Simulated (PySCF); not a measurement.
# I2 (iodine): B3LYP/def2-TZVPP (core potential)

Aim: the vertical singlet–triplet gap of I2 (iodine) at B3LYP/def2-TZVPP (core potential), from 2 runs. Input form: a Python script.

The calculation is run with PySCF 2.14.0.

3 further runs of the same task are left out: 3 set aside as unsound or not needed.

## (1) The structure to begin with

I2 has 2 atoms, charge 0, and is taken as a singlet. As SMILES, `II`. The coordinates come from a GFN2-xTB relaxation.

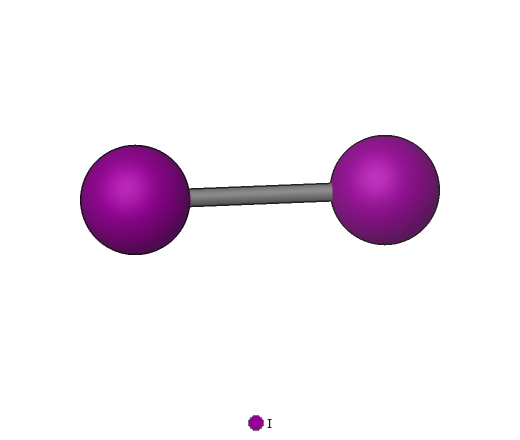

The structure, seen from a chosen angle (iodine purple).

## (2) The energy at B3LYP/def2-TZVPP (core potential)

File calc.py:

```python
from pyscf import gto, dft

molecule = gto.M(
    atom=[
    ('I', (0.000000, 0.000000, 0.000000)),
    ('I', (0.000000, 0.000000, 2.665010)),
],
    max_memory=1860,
    charge=0,
    verbose=3,
    ecp='def2-svp',
    basis='def2-tzvpp',
)

mf = dft.RKS(molecule)
mf.xc = 'b3lyp'
mf.conv_tol = 1e-10
mf.grids.level = 5
mf.kernel()
if not mf.converged:
    mf = mf.newton().run(mf.mo_coeff, mf.mo_occ)

e_final = mf.e_tot
print('E = %.10f Eh' % e_final)
```

On the command line:

```console
$ OMP_NUM_THREADS=1 python calc.py
```

Standard output:

```text
converged SCF energy = -595.625240789986
E = -595.6252407900 Eh
```

Wall time 18 s (1 thread of Intel Xeon Platinum 8175M at 2.50GHz (Skylake/Cascade Lake), shared host); peak memory 0.48 GiB.

## (3) The triplet at the same level

File input.py:

```python
from pyscf import gto, dft

mol = gto.M(
    atom='''
I      0.000000     0.000000     0.000000
I      0.000000     0.000000     2.665010
''',
    spin=2,
    ecp='def2-svp',
    basis='def2-tzvpp',
    charge=0,
    max_memory=1860,
    verbose=3,
)

ks = dft.UKS(mol, xc='b3lyp')
ks.grids.level = 5
ks.conv_tol = 1e-10
ks.kernel()
if not ks.converged:
    ks = ks.newton().run(ks.mo_coeff, ks.mo_occ)

e_final = ks.e_tot
print('E = %.10f Eh' % e_final)
```

On the command line:

```console
$ OMP_NUM_THREADS=1 python input.py
```

Standard output:

```text
WARN: HOMO -1.2777031510591 >= LUMO -1.33809841493656

WARN: HOMO 0.0705297519539885 >= LUMO 0.0221071014719207

WARN: HOMO -0.240052115568158 >= LUMO -0.266960250509082

WARN: HOMO -0.186385558717682 >= LUMO -0.203212918801428

WARN: HOMO -0.187167729575474 >= LUMO -0.196947547286243

WARN: HOMO -0.196559920996962 >= LUMO -0.205800869383392

WARN: HOMO -0.196934355532433 >= LUMO -0.206127190739706

WARN: HOMO -0.196871171364239 >= LUMO -0.206046109966886

WARN: HOMO -0.196872474721523 >= LUMO -0.206043808333945

WARN: HOMO -0.196872708626016 >= LUMO -0.206044414779447

WARN: HOMO -0.196872853199297 >= LUMO -0.206044477685858

converged SCF energy = -595.560473165229  <S^2> = 2.0045513  2S+1 = 3.0030327
E = -595.5604731652 Eh
```

It took 24 s on 1 thread of Intel Xeon Platinum 8175M at 2.50GHz (Skylake/Cascade Lake), shared host; peak memory 0.5 GiB.

## (4) Summary of results

Level: B3LYP/def2-TZVPP (core potential).

| quantity | value |
| --- | --- |
| singlet: total energy | -595.62524 Eh |
| singlet: dipole moment | 0.00 D |
| singlet: HOMO energy | -7.10 eV |
| singlet: LUMO energy | -3.82 eV |
| singlet: HOMO–LUMO gap | 3.28 eV |
| triplet: total energy | -595.56047 Eh |
| triplet: dipole moment | 0.00 D |
| triplet: HOMO energy (highest over α and β) | -5.36 eV |
| triplet: ⟨S²⟩ | 2.005 |
| vertical energy of the triplet above the singlet | 1.762 eV |

**Reading.** At this shape the triplet lies 1.76 eV (170 kJ/mol) above the singlet.
